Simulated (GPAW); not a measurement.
## Property calculation of CdH$_{2}$

System: CdH$_{2}$, SMILES [H][Cd][H].
Method: HCTH407/dzp, RKS, scalar-relativistic datasets (GPAW 26.7.0).

The geometry comes from this level: GFN2-xTB.

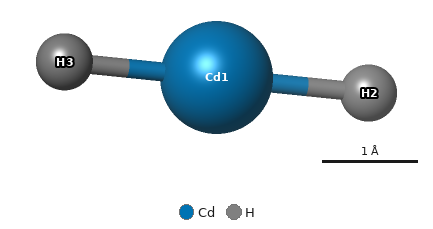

*The input geometry (ball-and-stick view, seen at a tilt; atoms are numbered from 1 in the order of the input). Sticks mark near contacts.*

Bond lengths as drawn: Cd–H 1.66 Å.

**Input file (calc.py)**
```python
import numpy as np
from ase import Atoms
from ase.units import Debye
from gpaw import GPAW, setup_paths
from gpaw.atom.configurations import parameters
from gpaw.atom.generator import Generator
from gpaw.utilities.adjust_cell import adjust_cell

# Structure
atoms = Atoms("CdHH",
    positions=[[  0.000260,   0.000150,   0.000510],
               [ -0.017450,  -0.021530,   1.657160],
               [  0.017190,   0.021380,  -1.657670]])
adjust_cell(atoms, 4.5, h=0.18)

# No datasets are shipped for this functional: make them
for symbol in ["Cd", "H"]:
    Generator(symbol, xcname="HCTH407", scalarrel=True, nofiles=True, txt=None).run(**parameters[symbol])
setup_paths.insert(0, ".")

# GPAW settings
calc = GPAW(mode="lcao",
            basis="dzp",
            h=0.18,
            xc="HCTH407",
            occupations={"name": "fermi-dirac", "width": 0.05},
            nbands="150%",
            convergence={"forces": 0.001},
            maxiter=100,
            poissonsolver={"name": "fd"},
            txt="-")
atoms.calc = calc

energy = atoms.get_potential_energy()
print(f"Energy = {energy:.5f} eV")
forces = atoms.get_forces()
print("Forces (eV/Ang)")
for symbol, f in zip(atoms.symbols, forces):
    print(f'{symbol:2} {f[0]:9.4f} {f[1]:9.4f} {f[2]:9.4f}')
dipole = atoms.get_dipole_moment() / Debye
print(f"Dipole                  {np.linalg.norm(dipole):.3f} D")
homo, lumo = calc.get_homo_lumo()
print(f"HOMO = {homo:.3f} eV")
print(f"LUMO: {lumo:.3f} eV")
print(f"Gap = {lumo - homo:.3f} eV")
```

Run on 1 thread of Intel Xeon @ 2.50GHz (Skylake/Cascade Lake), 12 GiB of memory available, shared host.

Launched with:
```bash
python calc.py
```

**What the program printed**
```
__  _  _
 | _ |_)|_||  |
 |__||  | ||/\| - 26.7.0

units:  Angstrom and eV
cores:  1
OpenMP: False

Versions:
  Python: 3.12.14
  ASE:    3.29.0
  Numpy:  2.5.5
  Scipy:  1.18.1
  Libxc:  7.0.0

        _gpaw.cpython-312-x86_64-linux-gnu.so

Input parameters:
  mode=LCAO(),
  basis={'default': 'dzp'},
  convergence={'forces': 0.001},
  h=0.18,
  maxiter=100,
  nbands='150%',
  occupations=Occupations(name='fermi-dirac', width=0.05),
  poissonsolver=PoissonSolver(name='fd'),
  xc=XC(name='HCTH407')
       .----------------------.
      /|                      |
     / |                      |
    /  |                      |
   /   |                      |
  /    |                      |
 *     |                      |
 |     |                      |
 |     |                      |
 |     |       H              |
 |     |                      |
 |     |        Cd            |
 |     |                      |
 |     |        H             |
 |     |                      |
 |     |                      |
 |     .----------------------.
 |    /                      /
 |   /                      /
 |  /                      /
 | /                      /
 |/                      /
 *----------------------*

Atoms  # Å, Bohr magnetons
|   | symbol |        x |        y |        z |    initial magnetic moments |
|---|--------|----------|----------|----------|-----------------------------|
| 0 |     Cd | 4.680390 | 4.680225 | 6.480765 | ( 0.0000,  0.0000,  0.0000) |
| 1 |      H | 4.662680 | 4.658545 | 8.137415 | ( 0.0000,  0.0000,  0.0000) |
| 2 |      H | 4.697320 | 4.701455 | 4.822585 | ( 0.0000,  0.0000,  0.0000) |

Unit cell  # Å
| periodic |        x |        y |         z |   lengths |    angles |
|----------|----------|----------|-----------|-----------|-----------|
|       no | 9.360000 | 0.000000 |  0.000000 |  9.360000 | 90.000000 |
|       no | 0.000000 | 9.360000 |  0.000000 |  9.360000 | 90.000000 |
|       no | 0.000000 | 0.000000 | 12.960000 | 12.960000 | 90.000000 |

Number of symmetries: 1
Symmetry operations  # r_c * U_cc + t_c -> r_c
|   | kind |            matrix            |
|---|------|------------------------------|
| 0 |  E   |  1, 0, 0,  0, 1, 0,  0, 0, 1 |

BZ-sampling:
  Number of BZ points: 1
  Number of IBZ points: 1

  Monkhorst-Pack size: [1, 1, 1]
  Monkhorst-Pack shift: [0, 0, 0]

K-points  # in reciprocal-cell coordinates
|   |                                coordinates |     weight |
|---|--------------------------------------------|------------|
| 0 | (  0.00000000,   0.00000000,   0.00000000) | 1.00000000 |

basis functions: 31
Spin-components: 1 (collinear spins)
Bands:           11
Projectors:      12
Spin-degeneracy: 2
Datatype:        <class 'float'>

  Storage: CPU
  Wave functions: 2_728 bytes (2_728 per core)

Parallelization:
  kpt:    1
  domain: 1
  band:   1

Density:
  Valence electrons: 14.0
  Components: 1
  Grid points: [52 52 72]
  Charge: 0.0  # |e|

Potential:
  Grid points: [52 52 72]

species:
  Cd:
    name:    Cadmium
    Z:       48.0
    valence: 12
    core:    36
    charge:  0.0  # [|e|]
    file:    Cd.HCTH407
    compensation charges:
      type: gauss
      rc: 0.38  # [Å]
      lmax: 2
    cutoffs:
      filter: 2.12  # [Å]
      core: 2.62  # [Å]
    projectors
    | kind |    occ | energy [eV] | rcut [Å] |
    |------|--------|-------------|----------|
    |   5s |  2.000 |      -5.652 |    1.191 |
    |   5p |  0.000 |      -1.323 |    1.228 |
    |   4d | 10.000 |     -12.290 |    1.164 |
    |    s |        |      21.559 |    1.191 |
    |    p |        |      25.889 |    1.228 |
    |    d |        |      14.922 |    1.164 |

    LCAO basis set for Cd:
      Name: dzp
      File: Cd.dzp.basis.gz
      Number of radial functions: 7
      Number of spherical harmonics: 21
        l=0, rc=8.5781 Bohr: 5s-sz confined orbital
        l=1, rc=12.6406 Bohr: 5p-sz confined orbital
        l=2, rc=4.9062 Bohr: 4d-sz confined orbital
        l=0, rc=5.0625 Bohr: 5s-dz split-valence wave
        l=1, rc=7.7188 Bohr: 5p-dz split-valence wave
        l=2, rc=2.9844 Bohr: 4d-dz split-valence wave
        l=1, rc=8.5781 Bohr: p-type Gaussian polarization
      Number of RI-basis functions 0

  H:
    name:    Hydrogen
    Z:       1.0
    valence: 1
    core:    0
    charge:  0.0  # [|e|]
    file:    H.HCTH407
    compensation charges:
      type: gauss
      rc: 0.15  # [Å]
      lmax: 2
    cutoffs:
      filter: 0.85  # [Å]
      core: 0.53  # [Å]
    projectors
    | kind |    occ | energy [eV] | rcut [Å] |
    |------|--------|-------------|----------|
    |   1s |  1.000 |      -6.756 |    0.476 |
    |    s |        |      20.455 |    0.476 |
    |    p |        |       0.000 |    0.476 |

    LCAO basis set for H:
      Name: dzp
      File: H.dzp.basis.gz
      Number of radial functions: 3
      Number of spherical harmonics: 5
        l=0, rc=6.4219 Bohr: 1s-sz confined orbital
        l=0, rc=3.6094 Bohr: 1s-dz split-valence wave
        l=1, rc=6.4219 Bohr: p-type Gaussian polarization
      Number of RI-basis functions 0

Reference energy: -152296.831392  # eV

eigensolver:
  <gpaw.new.lcao.eigensolver.LCAOEigensolver object at 0x7901a08d7830>
density mixing:
  MSR1-Mixer
  Pratt-step length: 0.05
  Maximum mixing coefficient: 0.75
  Old densities: 10
  SVD Regularization: 0.005
  Good broyden scale: 1.0
  Trust region scale: 1.0
  Backstep threshold: 4.0
  History deletion threshold: 6.0
  Fourier metric: weight=20.0, sigma=0.015

occupation numbers:
  Fermi-Dirac:
    width: 0.0500  # eV

Jacobi solver with 4 multi-grid levels
    Coarsest grid: 13 x 13 x 18 points
    Stencil: 6*3+1=19 point O(h^6) finite-difference Laplacian
    Max iterations: 1000
    Tolerance: 2.000000e-10

xc functional:
  name: HCTH407 with 2 nearest neighbor stencil
interpolation: tri-quintic # 5. degree polynomial

       .----------------------.
      /|                      |
     / |                      |
    /  |                      |
   /   |                      |
  /    |                      |
 *     |                      |
 |     |                      |
 |     |                      |
 |     |       H              |
 |     |                      |
 |     |        Cd            |
 |     |                      |
 |     |        H             |
 |     |                      |
 |     |                      |
 |     .----------------------.
 |    /                      /
 |   /                      /
 |  /                      /
 | /                      /
 |/                      /
 *----------------------*

Atoms  # Å, Bohr magnetons
|   | symbol |        x |        y |        z |    initial magnetic moments |
|---|--------|----------|----------|----------|-----------------------------|
| 0 |     Cd | 4.680390 | 4.680225 | 6.480765 | ( 0.0000,  0.0000,  0.0000) |
| 1 |      H | 4.662680 | 4.658545 | 8.137415 | ( 0.0000,  0.0000,  0.0000) |
| 2 |      H | 4.697320 | 4.701455 | 4.822585 | ( 0.0000,  0.0000,  0.0000) |

Unit cell  # Å
| periodic |        x |        y |         z |   lengths |    angles |
|----------|----------|----------|-----------|-----------|-----------|
|       no | 9.360000 | 0.000000 |  0.000000 |  9.360000 | 90.000000 |
|       no | 0.000000 | 9.360000 |  0.000000 |  9.360000 | 90.000000 |
|       no | 0.000000 | 0.000000 | 12.960000 | 12.960000 | 90.000000 |

Number of symmetries: 1
Symmetry operations  # r_c * U_cc + t_c -> r_c
|   | kind |            matrix            |
|---|------|------------------------------|
| 0 |  E   |  1, 0, 0,  0, 1, 0,  0, 0, 1 |

BZ-sampling:
  Number of BZ points: 1
  Number of IBZ points: 1

  Monkhorst-Pack size: [1, 1, 1]
  Monkhorst-Pack shift: [0, 0, 0]

K-points  # in reciprocal-cell coordinates
|   |                                coordinates |     weight |
|---|--------------------------------------------|------------|
| 0 | (  0.00000000,   0.00000000,   0.00000000) | 1.00000000 |

basis functions: 31
Spin-components: 1 (collinear spins)
Bands:           11
Projectors:      12
Spin-degeneracy: 2
Datatype:        <class 'float'>

  Storage: CPU
  Wave functions: 2_728 bytes (2_728 per core)

Parallelization:
  kpt:    1
  domain: 1
  band:   1

Density:
  Valence electrons: 14.0
  Components: 1
  Grid points: [52 52 72]
  Charge: 0.0  # |e|

Potential:
  Grid points: [52 52 72]

species:
  Cd:
    name:    Cadmium
    Z:       48.0
    valence: 12
    core:    36
    charge:  0.0  # [|e|]
    file:    Cd.HCTH407
    compensation charges:
      type: gauss
      rc: 0.38  # [Å]
      lmax: 2
    cutoffs:
      filter: 2.12  # [Å]
      core: 2.62  # [Å]
    projectors
    | kind |    occ | energy [eV] | rcut [Å] |
    |------|--------|-------------|----------|
    |   5s |  2.000 |      -5.652 |    1.191 |
    |   5p |  0.000 |      -1.323 |    1.228 |
    |   4d | 10.000 |     -12.290 |    1.164 |
    |    s |        |      21.559 |    1.191 |
    |    p |        |      25.889 |    1.228 |
    |    d |        |      14.922 |    1.164 |

    LCAO basis set for Cd:
      Name: dzp
      File: Cd.dzp.basis.gz
      Number of radial functions: 7
      Number of spherical harmonics: 21
        l=0, rc=8.5781 Bohr: 5s-sz confined orbital
        l=1, rc=12.6406 Bohr: 5p-sz confined orbital
        l=2, rc=4.9062 Bohr: 4d-sz confined orbital
        l=0, rc=5.0625 Bohr: 5s-dz split-valence wave
        l=1, rc=7.7188 Bohr: 5p-dz split-valence wave
        l=2, rc=2.9844 Bohr: 4d-dz split-valence wave
        l=1, rc=8.5781 Bohr: p-type Gaussian polarization
      Number of RI-basis functions 0

  H:
    name:    Hydrogen
    Z:       1.0
    valence: 1
    core:    0
    charge:  0.0  # [|e|]
    file:    H.HCTH407
    compensation charges:
      type: gauss
      rc: 0.15  # [Å]
      lmax: 2
    cutoffs:
      filter: 0.85  # [Å]
      core: 0.53  # [Å]
    projectors
    | kind |    occ | energy [eV] | rcut [Å] |
    |------|--------|-------------|----------|
    |   1s |  1.000 |      -6.756 |    0.476 |
    |    s |        |      20.455 |    0.476 |
    |    p |        |       0.000 |    0.476 |

    LCAO basis set for H:
      Name: dzp
      File: H.dzp.basis.gz
      Number of radial functions: 3
      Number of spherical harmonics: 5
        l=0, rc=6.4219 Bohr: 1s-sz confined orbital
        l=0, rc=3.6094 Bohr: 1s-dz split-valence wave
        l=1, rc=6.4219 Bohr: p-type Gaussian polarization
      Number of RI-basis functions 0

Reference energy: -152296.831392  # eV

eigensolver:
  <gpaw.new.lcao.eigensolver.LCAOEigensolver object at 0x79019e748500>
density mixing:
  MSR1-Mixer
  Pratt-step length: 0.05
  Maximum mixing coefficient: 0.75
  Old densities: 10
  SVD Regularization: 0.005
  Good broyden scale: 1.0
  Trust region scale: 1.0
  Backstep threshold: 4.0
  History deletion threshold: 6.0
  Fourier metric: weight=20.0, sigma=0.015

occupation numbers:
  Fermi-Dirac:
    width: 0.0500  # eV

Jacobi solver with 4 multi-grid levels
    Coarsest grid: 13 x 13 x 18 points
    Stencil: 6*3+1=19 point O(h^6) finite-difference Laplacian
    Max iterations: 1000
    Tolerance: 2.000000e-10

xc functional:
  name: HCTH407 with 2 nearest neighbor stencil
interpolation: tri-quintic # 5. degree polynomial

Initialization done in: 14.814 s

convergence criteria:
- Maximum change in the atomic [forces] across last 2 cycles: 0.001 eV/Ang OR
Maximum error relative to the maximum force is below inf
- Maximum [total energy] change in last 3 cyles: 0.0005 eV / valence electron
- Maximum integral of absolute [dens]ity change: 0.0001 electrons / valence electron
- Maximum integral of absolute [eigenst]ate change: 4e-08 eV^2 / valence electron
maximum number of iterations: 100

SCF iterations
|iter     |     time |      energy | eigst |  dens |force |
|---------|----------|-------------|-------|-------|------|
|iter:   1| 00:00:15 |   -6.393064 |      c|       |      |
|iter:   2| 00:00:18 |   -6.208283 |      c| -0.93 |      |
|iter:   3| 00:00:21 |   -5.290983 |      c| -0.97 |      |
|iter:   4| 00:00:25 |   -5.285180 |      c| -1.67 |      |
|iter:   5| 00:00:28 |   -5.286244c|      c| -2.09 |      |
|iter:   6| 00:00:31 |   -5.286375c|      c| -2.63 |      |
|iter:   7| 00:00:33 |   -5.286228c|      c| -4.16c|      |
|iter:   8| 00:00:35 |   -5.286181c|      c| -4.54c|-3.85c|

Converged in 8 steps
SCF loop duration: 19.546 s (2.443 s/step)
Energy contributions relative to reference atoms: (reference = -152296.831392)

Energy contributions:
  Kinetic:           6.189729
  Coulomb:          -5.613973
  Zero:             -0.002879
  External:          0.000000
  Xc:               -5.859059
  Entropy:          -0.000000
  Spinorbit:         0.000000
  ----------------------------
  Free energy:      -5.286181
  Extrapolated:     -5.286181

dipole moment: (0.000199, 0.000113, 0.000644)  # |e|*Ang

Fermi level: -4.541
Eigenvalues  # (at kpt = [0.000, 0.000, 0.000])
| band index |      eig [eV] | occ [0-2] |
|------------|---------------|-----------|
|          0 |       -13.568 |     2.000 |
|          1 |       -12.794 |     2.000 |
|          2 |       -12.794 |     2.000 |
|          3 |       -12.706 |     2.000 |
|          4 |       -12.706 |     2.000 |
|          5 |        -7.859 |     2.000 |
|          6 |        -6.640 |     2.000 |
|          7 |        -1.387 |     0.000 |
|          8 |        -1.387 |     0.000 |
|          9 |         0.278 |     0.000 |
|         10 |         2.076 |     0.000 |

Gap: 5.252 eV
Transition (v -> c):
  (s=0, k=0, n=6, [0.00, 0.00, 0.00]) -> (s=0, k=0, n=7, [0.00, 0.00, 0.00])
No difference between direct/indirect transitions
vacuum-level: 0.000  # V
Energy = -5.28618 eV

Forces  # eV/Ang
|        x |        y |        z |
|----------|----------|----------|
| -0.00021 |  0.00001 | -0.01886 |  # Cd   0
| -0.00670 | -0.00711 |  0.39718 |  # H    1
|  0.00740 |  0.00739 | -0.37745 |  # H    2

Force computation time: 0.000  # s
Forces (eV/Ang)
Cd   -0.0002    0.0000   -0.0189
H    -0.0067   -0.0071    0.3972
H     0.0074    0.0074   -0.3775
Dipole                  0.003 D
HOMO = -6.640 eV
LUMO: -1.387 eV
Gap = 5.252 eV
```

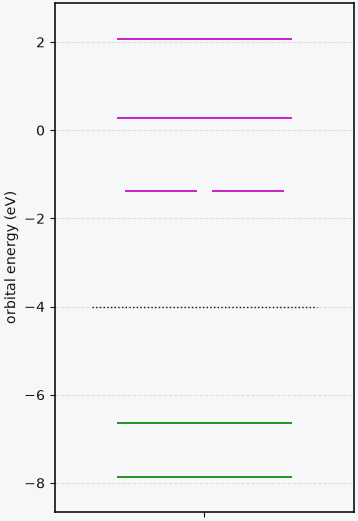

*Orbital energies near the frontier; the dotted line parts filled from empty levels, and levels within 0.02 eV of each other stand side by side.*

Highest filled −6.64 eV, lowest empty −1.39 eV, 5.25 eV apart.

**Results in brief**

```json
{"quantity": "outcome", "value": "converged"}
{"quantity": "energy relative to the program's reference atoms", "value": "−5.2862 eV"}
{"quantity": "basis functions", "value": "31"}
{"quantity": "largest force", "value": "0.397 eV/Å"}
{"quantity": "HOMO", "value": "−6.64 eV"}
{"quantity": "LUMO", "value": "−1.39 eV"}
{"quantity": "dipole moment", "value": "0.00 D"}
{"quantity": "wall time", "value": "38 s"}
{"quantity": "peak memory", "value": "0.48 GiB"}
```

**Notes**

Settings chosen away from the usual ones: nbands set to 150%; conv set to {"forces": 0.001}. The record of the run, not the program, notes: datasets made with stock radii, not tested.
